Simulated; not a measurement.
**C₁₆H (charge +1): molecular dynamics (part 1 of 2)**

System: C₁₆H (defect cell, 17 atoms in the cell, total charge +1).
Method: DFT PBE-D3(BJ), scalar-relativistic, plane waves, PAW, PAW set soft_1, no spin polarisation.

It belongs to a series of runs on one base structure; here: dynamics from the start.

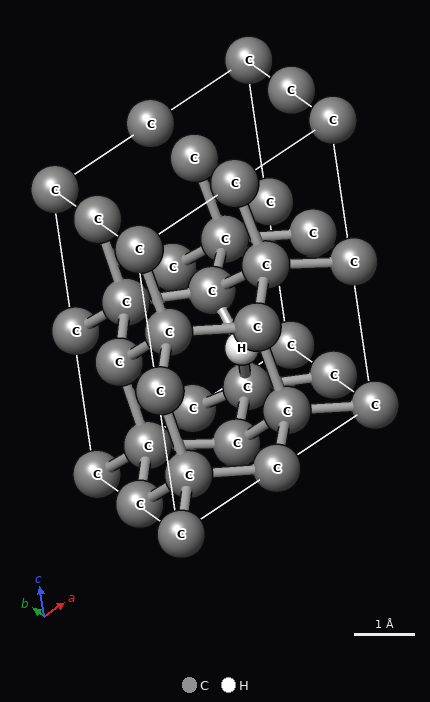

*The starting structure (ball-and-stick view of the cell of the calculation, seen slightly off an axis). An atom can appear more than once, as a periodic image.*

## The input
```yaml
accuracy: low
crystal:
  lattice:
    - [0.0, 3.57, 3.57]
    - [3.57, 0.0, 3.57]
    - [3.57, 3.57, 0.0]
  atoms:
    - { symbol: C, position: [0.00998841, -0.00873133, -0.00373905] }
    - { symbol: C, position: [0.13074727, 0.11552281, 0.12513767] }
    - { symbol: C, position: [0.00935932, -0.00888258, 0.4997366] }
    - { symbol: C, position: [0.13535165, 0.11575661, 0.62229083] }
    - { symbol: C, position: [0.01282372, 0.49109111, -0.00465794] }
    - { symbol: C, position: [0.13613827, 0.6180585, 0.1190137] }
    - { symbol: C, position: [0.01443522, 0.48954714, 0.49368355] }
    - { symbol: C, position: [0.13240158, 0.61715096, 0.62362968] }
    - { symbol: C, position: [0.50437364, -0.00890703, 0.00371496] }
    - { symbol: C, position: [0.63642144, 0.11465253, 0.12087622] }
    - { symbol: C, position: [0.50888744, -0.01005132, 0.49768642] }
    - { symbol: C, position: [0.63491542, 0.10571497, 0.63400867] }
    - { symbol: C, position: [0.51039483, 0.49257916, -0.01577863] }
    - { symbol: C, position: [0.64715561, 0.62785392, 0.0917797] }
    - { symbol: C, position: [0.49832849, 0.48459428, 0.52690122] }
    - { symbol: C, position: [0.64116058, 0.61737682, 0.61470341] }
    - { symbol: H, position: [0.57048642, 0.40509297, 0.30890829] }
total_charge: 1
basis:
  ecutwfc: 420.0
kpoints:
  mp_grid: { grid: [3, 3, 3] }
hamiltonian:
  xc: pbe
  dispersion: d3bj
  pseudopotentials: { kind: paw, paw: { folder: soft_1 } }
scf:
  occupations: { method: fermi_dirac, width: 0.05 }
  lower_state_search: "off"
md:
  timestep: 0.75
  n_steps: 170
  ensemble: nvt_nose_hoover
  temperature: 1200.0
  initial_velocities: maxwell_boltzmann
  seed: 356524
  nose_hoover: { tau: 200.0, chain_length: 3 }
```

Hardware: 1 thread of Arm Neoverse N1, 24 GiB of memory available, shared host.

Launched with:
```bash
dft run input.yaml --threads 1 --pin off --max-ram 3072MiB --backend cpu --events-out ev --progress --plain --runs-dir out
```

## What the program printed
```
Warning: md: disabling space-group detection — thermal motion breaks the input geometry's symmetry, so no spatial operation reduces the k-mesh or symmetrises the density; time reversal is kept, so that k and −k are solved as one point where they differ and the mesh holds both, and exact exchange and, on two spinor components, a DFT+U term hold to it where the run has them: on two components no moment then forms, and a state that bears one, which a typed moment (crystal.atoms[].spin; refused beside efield: under a hybrid functional) reaches, can lie lower, under hf by electronvolts; crystal.symmetry.detect: false (a key that needs symmetry detection or time reversal refuses this as the deck is read) with time_reversal: false beside it drops time reversal too
Engine: dft, aarch64-unknown-linux-gnu
Pseudopotentials: kind: paw
Pseudopotential: C, paw, valence charge 4, recommended cutoff 420 eV (normal), [file]
Pseudopotential: H, paw, valence charge 1, recommended cutoff 420 eV (normal), [file]
Functional definition: PBE
  parameter kappa = 0.804
  parameter beta = 0.06672455060314922
  exchange = pbe_x(kappa = kappa, mu = beta*pi^2/3)
  correlation = pbe_c(beta = beta)
Crystal: 17 atoms, lattice volume = 90.999 Å³
Basis set: ecut = 420 eV, 1807 PW (Γ), exchange–correlation on 72×72×72 points (8 copies of the dense FFT grid, shifted against one another)
Bands: 49, of which v1, the nominal top of the filled ones, is band 32 counted from 1 (31 counted from 0)
Symmetry: 1 space group operations
k-points: 14 of 27 (time reversal used)
Non-local potential: C, projectors of the file, l = 0: 2, l = 1: 2, l = 2: 1
Non-local potential: H, projectors of the file, l = 0: 2, l = 1: 1
PAW form: soft (Blöchl's): semilocal exchange-correlation on the pseudo side does not see the compensation charge
PAW one-centre angular grid: C, 110 points (default); XC on 64 Gauss nodes
PAW one-centre angular grid: H, 110 points (default); XC on 64 Gauss nodes
Initial density: superposition of atomic densities (chi_scale 0.1, normalization cell, long waves kept (reshape's long-wave potential 0.04 eV rms))
Initial wavefunctions: pseudopotential atomic-orbital guess
Functional: x = pbe(κ = 0.804, μ = 0.2195149727645171), c = pbe(β = 0.06672455060314922)
SCF iter   1: F=—  HF=-4047.031306 eV  |F-HF|=—  |Δ(HF+E_count)|=         —  Δρ=1.44e-1  dr2=1.37e1  ethr=3.10e-3  ⟨swp⟩=5.7  Hψ=2915  notcnv=0  defer=68
preconditioner: auto → Resta (q_TF=auto, 2.573 Å⁻¹)  ε∞=4.3  [insulator: Δε(μ)=3.467 eV  Ē_g=17.172 eV  σ=0.050 eV  W_gap=1.00  n_scr=26 (ndim 8)  ℏωp=31.1 eV  f_vac=0.000  D(μ)=0.00/eV (n_scr^D=0)  ε∞_Penn≈4.3]
SCF iter   2: F=—  HF=-4043.408685 eV  |F-HF|=—  |Δ(HF+E_count)|=    3.62e0  Δρ=7.93e-2  dr2=4.22e0  ethr=3.10e-3  ⟨swp⟩=2.4  Hψ=1322  notcnv=0  defer=168
SCF iter   3: F=—  HF=-4041.986572 eV  |F-HF|=—  |Δ(HF+E_count)|=    1.42e0  Δρ=7.18e-3  dr2=2.23e-2  ethr=3.10e-3  ⟨swp⟩=2.4  Hψ=1041  notcnv=0  defer=168
SCF iter   4: F=—  HF=-4042.013247 eV  |F-HF|=—  |Δ(HF+E_count)|=   2.67e-2  Δρ=1.92e-3  dr2=2.53e-3  ethr=3.49e-5  ⟨swp⟩=2.2  Hψ=1324  notcnv=0  defer=169
SCF iter   5: F=—  HF=-4042.014162 eV  |F-HF|=—  |Δ(HF+E_count)|=   9.15e-4  Δρ=3.68e-4  dr2=6.76e-5  ethr=3.96e-6  ⟨swp⟩=2.0  Hψ=965  notcnv=0  defer=169
SCF iter   6: F=—  HF=-4042.014266 eV  |F-HF|=—  |Δ(HF+E_count)|=   1.04e-4  Δρ=7.96e-5  dr2=3.29e-6  ethr=1.06e-7  ⟨swp⟩=2.0  Hψ=965  notcnv=0  defer=169
SCF iter   7: F=—  HF=-4042.014271 eV  |F-HF|=—  |Δ(HF+E_count)|=   5.54e-6  Δρ=1.65e-5  dr2=1.67e-7  ethr=5.14e-9  ⟨swp⟩=2.0  Hψ=973  notcnv=0  defer=169
SCF iter   8: F=-4042.014271 eV  HF=-4042.014271 eV  |F-HF|=4.46e-9  |Δ(HF+E_count)|=   9.72e-8  Δρ=2.71e-6  dr2=4.90e-9  ethr=2.66e-11  ⟨swp⟩=5.0  Hψ=2138  notcnv=0
SCF 1 converged in 8 iterations: F = -4042.014271 eV  dr2 = 4.90e-9
  greatest PAW one-centre occupation: 0.657 electrons in one spin orbital (limit 2), on the C atom at site 13 (counted from 0), in its partial waves of l = 0
md step     0: t =     0.00 fs  T =  1200.0 K  F+E_penalty+E_count = -4042.01427147 eV  E_kin = 2.481792 eV  conserved = -4039.53247949 eV  (8 SCF iters)
Initial density: handed on by an earlier stage of this run
Initial wavefunctions: those handed on with the density
iter 1 solved again at ethr=2.36e-5 eV; its pass at ethr=3.10e-3 eV (dr2=1.51e-2 eV) is discarded
SCF iter   1: F=—  HF=-4041.959205 eV  |F-HF|=—  |Δ(HF+E_count)|=         —  Δρ=5.11e-3  dr2=1.51e-2  ethr=2.36e-5  ⟨swp⟩=5.2  Hψ=3448  notcnv=0  defer=6
preconditioner: auto → Resta (q_TF=auto, 2.573 Å⁻¹)  ε∞=4.3  [insulator: Δε(μ)=2.400 eV  Ē_g=17.016 eV  σ=0.050 eV  W_gap=1.00  n_scr=26 (ndim 8)  ℏωp=31.1 eV  f_vac=0.000  D(μ)=0.00/eV (n_scr^D=0)  ε∞_Penn≈4.3]
SCF iter   2: F=—  HF=-4041.955376 eV  |F-HF|=—  |Δ(HF+E_count)|=   3.83e-3  Δρ=2.53e-3  dr2=3.25e-3  ethr=2.36e-5  ⟨swp⟩=2.0  Hψ=957  notcnv=0  defer=2
SCF iter   3: F=—  HF=-4041.954381 eV  |F-HF|=—  |Δ(HF+E_count)|=   9.95e-4  Δρ=3.14e-4  dr2=4.77e-5  ethr=5.09e-6  ⟨swp⟩=2.8  Hψ=1092  notcnv=0  defer=2
SCF iter   4: F=—  HF=-4041.954377 eV  |F-HF|=—  |Δ(HF+E_count)|=   3.88e-6  Δρ=7.41e-5  dr2=2.42e-6  ethr=7.45e-8  ⟨swp⟩=2.6  Hψ=1079  notcnv=0  defer=2
SCF iter   5: F=—  HF=-4041.954375 eV  |F-HF|=—  |Δ(HF+E_count)|=   1.48e-6  Δρ=1.68e-5  dr2=2.21e-7  ethr=3.78e-9  ⟨swp⟩=2.6  Hψ=1160  notcnv=0  defer=2
SCF iter   6: F=-4041.954375 eV  HF=-4041.954375 eV  |F-HF|=3.87e-9  |Δ(HF+E_count)|=   1.78e-9  Δρ=3.83e-6  dr2=9.84e-9  ethr=2.66e-11  ⟨swp⟩=3.0  Hψ=2661  notcnv=0
SCF 2 converged in 6 iterations: F = -4041.954375 eV  dr2 = 9.84e-9
  greatest PAW one-centre occupation: 0.658 electrons in one spin orbital (limit 2), on the C atom at site 14 (counted from 0), in its partial waves of l = 0
md step     1: t =     0.75 fs  T =  1171.3 K  F+E_penalty+E_count = -4041.95437530 eV  E_kin = 2.422391 eV  conserved = -4039.53198439 eV  (6 SCF iters, 3 dispersion substeps)
[... from here on the SCF iterations and repeated set-up lines of each step are left out, up to the last step ...]
SCF 3 converged in 6 iterations: F = -4041.783479 eV  dr2 = 8.70e-9
md step     2: t =     1.50 fs  T =  1089.3 K  F+E_penalty+E_count = -4041.78347930 eV  E_kin = 2.252915 eV  conserved = -4039.53056613 eV  (6 SCF iters, 3 dispersion substeps)
md step     3: t =     2.25 fs  T =   964.9 K  F+E_penalty+E_count = -4041.52402215 eV  E_kin = 1.995566 eV  conserved = -4039.52846648 eV  (6 SCF iters, 3 dispersion substeps)
md step     4: t =     3.00 fs  T =   813.8 K  F+E_penalty+E_count = -4041.20912505 eV  E_kin = 1.683088 eV  conserved = -4039.52606362 eV  (6 SCF iters, 3 dispersion substeps)
md step     5: t =     3.75 fs  T =   654.2 K  F+E_penalty+E_count = -4040.87666355 eV  E_kin = 1.352950 eV  conserved = -4039.52376746 eV  (4 SCF iters, 3 dispersion substeps)
md step     6: t =     4.50 fs  T =   503.4 K  F+E_penalty+E_count = -4040.56287376 eV  E_kin = 1.041068 eV  conserved = -4039.52189672 eV  (3 SCF iters, 3 dispersion substeps)
md step     7: t =     5.25 fs  T =   375.6 K  F+E_penalty+E_count = -4040.29735570 eV  E_kin = 0.776867 eV  conserved = -4039.52062118 eV  (3 SCF iters, 3 dispersion substeps)
md step     8: t =     6.00 fs  T =   280.7 K  F+E_penalty+E_count = -4040.10034434 eV  E_kin = 0.580532 eV  conserved = -4039.51998952 eV  (3 SCF iters, 3 dispersion substeps)
md step     9: t =     6.75 fs  T =   223.5 K  F+E_penalty+E_count = -4039.98190576 eV  E_kin = 0.462160 eV  conserved = -4039.51996859 eV  (3 SCF iters, 3 dispersion substeps)
md step    10: t =     7.50 fs  T =   204.2 K  F+E_penalty+E_count = -4039.94255731 eV  E_kin = 0.422399 eV  conserved = -4039.52043074 eV  (6 SCF iters, 3 dispersion substeps)
md step    11: t =     8.25 fs  T =   219.8 K  F+E_penalty+E_count = -4039.97535186 eV  E_kin = 0.454532 eV  conserved = -4039.52115091 eV  (4 SCF iters, 3 dispersion substeps)
md step    12: t =     9.00 fs  T =   264.9 K  F+E_penalty+E_count = -4040.06926987 eV  E_kin = 0.547767 eV  conserved = -4039.52191291 eV  (3 SCF iters, 3 dispersion substeps)
md step    13: t =     9.75 fs  T =   333.7 K  F+E_penalty+E_count = -4040.21228412 eV  E_kin = 0.690108 eV  conserved = -4039.52269658 eV  (3 SCF iters, 3 dispersion substeps)
md step    14: t =    10.50 fs  T =   419.9 K  F+E_penalty+E_count = -4040.39149480 eV  E_kin = 0.868453 eV  conserved = -4039.52371809 eV  (3 SCF iters, 3 dispersion substeps)
md step    15: t =    11.25 fs  T =   515.4 K  F+E_penalty+E_count = -4040.59008180 eV  E_kin = 1.065828 eV  conserved = -4039.52514054 eV  (3 SCF iters, 3 dispersion substeps)
md step    16: t =    12.00 fs  T =   609.1 K  F+E_penalty+E_count = -4040.78522744 eV  E_kin = 1.259626 eV  conserved = -4039.52676082 eV  (3 SCF iters, 3 dispersion substeps)
md step    17: t =    12.75 fs  T =   688.8 K  F+E_penalty+E_count = -4040.95123270 eV  E_kin = 1.424602 eV  conserved = -4039.52812224 eV  (3 SCF iters, 3 dispersion substeps)
md step    18: t =    13.50 fs  T =   744.3 K  F+E_penalty+E_count = -4041.06626694 eV  E_kin = 1.539250 eV  conserved = -4039.52889305 eV  (3 SCF iters, 3 dispersion substeps)
md step    19: t =    14.25 fs  T =   769.2 K  F+E_penalty+E_count = -4041.11752691 eV  E_kin = 1.590799 eV  conserved = -4039.52902730 eV  (3 SCF iters, 3 dispersion substeps)
md step    20: t =    15.00 fs  T =   762.2 K  F+E_penalty+E_count = -4041.10232932 eV  E_kin = 1.576433 eV  conserved = -4039.52864061 eV  (7 SCF iters, 3 dispersion substeps)
md step    21: t =    15.75 fs  T =   726.2 K  F+E_penalty+E_count = -4041.02664612 eV  E_kin = 1.501991 eV  conserved = -4039.52784683 eV  (3 SCF iters, 3 dispersion substeps)
md step    22: t =    16.50 fs  T =   667.4 K  F+E_penalty+E_count = -4040.90338417 eV  E_kin = 1.380300 eV  conserved = -4039.52671158 eV  (3 SCF iters, 3 dispersion substeps)
md step    23: t =    17.25 fs  T =   594.7 K  F+E_penalty+E_count = -4040.75115872 eV  E_kin = 1.229882 eV  conserved = -4039.52531463 eV  (3 SCF iters, 3 dispersion substeps)
md step    24: t =    18.00 fs  T =   519.0 K  F+E_penalty+E_count = -4040.59272435 eV  E_kin = 1.073306 eV  conserved = -4039.52383561 eV  (3 SCF iters, 3 dispersion substeps)
md step    25: t =    18.75 fs  T =   451.7 K  F+E_penalty+E_count = -4040.45194854 eV  E_kin = 0.934163 eV  conserved = -4039.52254949 eV  (3 SCF iters, 3 dispersion substeps)
md step    26: t =    19.50 fs  T =   402.7 K  F+E_penalty+E_count = -4040.34953814 eV  E_kin = 0.832930 eV  conserved = -4039.52169183 eV  (3 SCF iters, 3 dispersion substeps)
md step    27: t =    20.25 fs  T =   378.8 K  F+E_penalty+E_count = -4040.29941454 eV  E_kin = 0.783470 eV  conserved = -4039.52133716 eV  (3 SCF iters, 3 dispersion substeps)
md step    28: t =    21.00 fs  T =   382.8 K  F+E_penalty+E_count = -4040.30747181 eV  E_kin = 0.791754 eV  conserved = -4039.52142598 eV  (3 SCF iters, 3 dispersion substeps)
md step    29: t =    21.75 fs  T =   414.2 K  F+E_penalty+E_count = -4040.37239154 eV  E_kin = 0.856569 eV  conserved = -4039.52187746 eV  (3 SCF iters, 3 dispersion substeps)
md step    30: t =    22.50 fs  T =   469.4 K  F+E_penalty+E_count = -4040.48696571 eV  E_kin = 0.970791 eV  conserved = -4039.52262989 eV  (6 SCF iters, 3 dispersion substeps)
md step    31: t =    23.25 fs  T =   542.8 K  F+E_penalty+E_count = -4040.63923852 eV  E_kin = 1.122573 eV  conserved = -4039.52359862 eV  (4 SCF iters, 3 dispersion substeps)
md step    32: t =    24.00 fs  T =   627.0 K  F+E_penalty+E_count = -4040.81388838 eV  E_kin = 1.296732 eV  conserved = -4039.52466066 eV  (3 SCF iters, 3 dispersion substeps)
md step    33: t =    24.75 fs  T =   713.9 K  F+E_penalty+E_count = -4040.99404476 eV  E_kin = 1.476511 eV  conserved = -4039.52571113 eV  (3 SCF iters, 3 dispersion substeps)
md step    34: t =    25.50 fs  T =   795.4 K  F+E_penalty+E_count = -4041.16282578 eV  E_kin = 1.645058 eV  conserved = -4039.52671994 eV  (3 SCF iters, 3 dispersion substeps)
md step    35: t =    26.25 fs  T =   863.6 K  F+E_penalty+E_count = -4041.30387945 eV  E_kin = 1.786009 eV  conserved = -4039.52769250 eV  (3 SCF iters, 3 dispersion substeps)
md step    36: t =    27.00 fs  T =   910.8 K  F+E_penalty+E_count = -4041.40150014 eV  E_kin = 1.883712 eV  conserved = -4039.52855457 eV  (3 SCF iters, 3 dispersion substeps)
md step    37: t =    27.75 fs  T =   930.6 K  F+E_penalty+E_count = -4041.44189074 eV  E_kin = 1.924541 eV  conserved = -4039.52910901 eV  (3 SCF iters, 3 dispersion substeps)
md step    38: t =    28.50 fs  T =   918.6 K  F+E_penalty+E_count = -4041.41613302 eV  E_kin = 1.899762 eV  conserved = -4039.52914093 eV  (3 SCF iters, 3 dispersion substeps)
md step    39: t =    29.25 fs  T =   874.5 K  F+E_penalty+E_count = -4041.32341621 eV  E_kin = 1.808623 eV  conserved = -4039.52855568 eV  (3 SCF iters, 3 dispersion substeps)
md step    40: t =    30.00 fs  T =   802.6 K  F+E_penalty+E_count = -4041.17253305 eV  E_kin = 1.659818 eV  conserved = -4039.52742022 eV  (6 SCF iters, 3 dispersion substeps)
md step    41: t =    30.75 fs  T =   711.1 K  F+E_penalty+E_count = -4040.98094605 eV  E_kin = 1.470603 eV  conserved = -4039.52591345 eV  (3 SCF iters, 3 dispersion substeps)
md step    42: t =    31.50 fs  T =   611.2 K  F+E_penalty+E_count = -4040.77207115 eV  E_kin = 1.264151 eV  conserved = -4039.52426269 eV  (3 SCF iters, 3 dispersion substeps)
md step    43: t =    32.25 fs  T =   515.4 K  F+E_penalty+E_count = -4040.57171310 eV  E_kin = 1.066021 eV  conserved = -4039.52270820 eV  (3 SCF iters, 3 dispersion substeps)
md step    44: t =    33.00 fs  T =   435.3 K  F+E_penalty+E_count = -4040.40423956 eV  E_kin = 0.900358 eV  conserved = -4039.52148265 eV  (3 SCF iters, 3 dispersion substeps)
md step    45: t =    33.75 fs  T =   380.2 K  F+E_penalty+E_count = -4040.28889407 eV  E_kin = 0.786239 eV  conserved = -4039.52077398 eV  (3 SCF iters, 3 dispersion substeps)
md step    46: t =    34.50 fs  T =   355.3 K  F+E_penalty+E_count = -4040.23684139 eV  E_kin = 0.734767 eV  conserved = -4039.52067385 eV  (3 SCF iters, 3 dispersion substeps)
md step    47: t =    35.25 fs  T =   361.5 K  F+E_penalty+E_count = -4040.24970984 eV  E_kin = 0.747645 eV  conserved = -4039.52114809 eV  (3 SCF iters, 3 dispersion substeps)
md step    48: t =    36.00 fs  T =   395.3 K  F+E_penalty+E_count = -4040.32007398 eV  E_kin = 0.817629 eV  conserved = -4039.52205576 eV  (3 SCF iters, 3 dispersion substeps)
md step    49: t =    36.75 fs  T =   450.0 K  F+E_penalty+E_count = -4040.43359430 eV  E_kin = 0.930603 eV  conserved = -4039.52320686 eV  (3 SCF iters, 3 dispersion substeps)
md step    50: t =    37.50 fs  T =   516.6 K  F+E_penalty+E_count = -4040.57197168 eV  E_kin = 1.068481 eV  conserved = -4039.52441686 eV  (6 SCF iters, 3 dispersion substeps)
md step    51: t =    38.25 fs  T =   586.1 K  F+E_penalty+E_count = -4040.71588642 eV  E_kin = 1.212110 eV  conserved = -4039.52553120 eV  (4 SCF iters, 3 dispersion substeps)
md step    52: t =    39.00 fs  T =   649.7 K  F+E_penalty+E_count = -4040.84748736 eV  E_kin = 1.343760 eV  conserved = -4039.52643015 eV  (3 SCF iters, 3 dispersion substeps)
md step    53: t =    39.75 fs  T =   700.7 K  F+E_penalty+E_count = -4040.95234182 eV  E_kin = 1.449071 eV  conserved = -4039.52702739 eV  (3 SCF iters, 3 dispersion substeps)
md step    54: t =    40.50 fs  T =   734.2 K  F+E_penalty+E_count = -4041.02084399 eV  E_kin = 1.518464 eV  conserved = -4039.52727514 eV  (3 SCF iters, 3 dispersion substeps)
md step    55: t =    41.25 fs  T =   748.4 K  F+E_penalty+E_count = -4041.04896330 eV  E_kin = 1.547870 eV  conserved = -4039.52718125 eV  (3 SCF iters, 3 dispersion substeps)
```

The PBE-D3(BJ) dynamics run behind this (17 atoms in its input) took 17 min (wall time) on one thread of Arm Neoverse N1. The machine was shared, and the program was a development build.
